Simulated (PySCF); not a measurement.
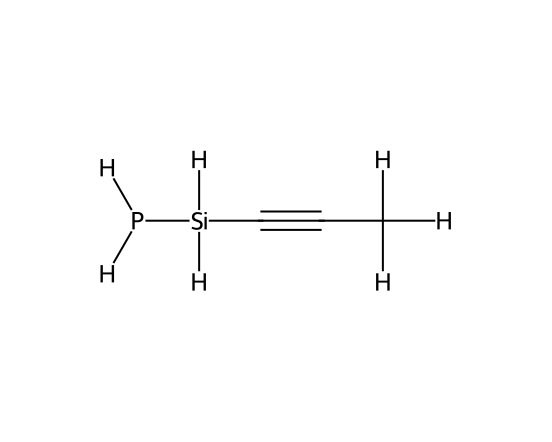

Computed geometry: GFN2-xTB optimisation. No frequency run is at hand to confirm it as a minimum. Properties computed with PBE0/def2-SVPD, gas phase (PySCF 2.14.0). Excitations: vertical, linear response.

Predict the main results.

The species is C3H7PSi (`CC#C[SiH2]P`).
- dipole moment: 2.18 D
- HOMO energy (Kohn–Sham orbital): −7.12 eV
- LUMO energy (Kohn–Sham orbital): −0.07 eV
- HOMO–LUMO gap: 7.06 eV
- mean static polarisability: 92.1 bohr³
- lowest vertical singlet excitation: 5.87 eV
- its oscillator strength: 0.001
- brightest of the 6 lowest singlets: 6.66 eV
- its oscillator strength: 0.17

The geometry is semi-empirical. Around P, Si such bond lengths and angles can be off by a tenth of an ångström or more and by several degrees, and values that hang on the shape move with them.

Run time: the TDDFT PBE0/def2-SVPD run behind this (12 atoms in its input) took 12 s (wall time) on one thread of Intel Xeon 6975P-C, with a peak memory of 0.7 GiB. The host was shared with other jobs.
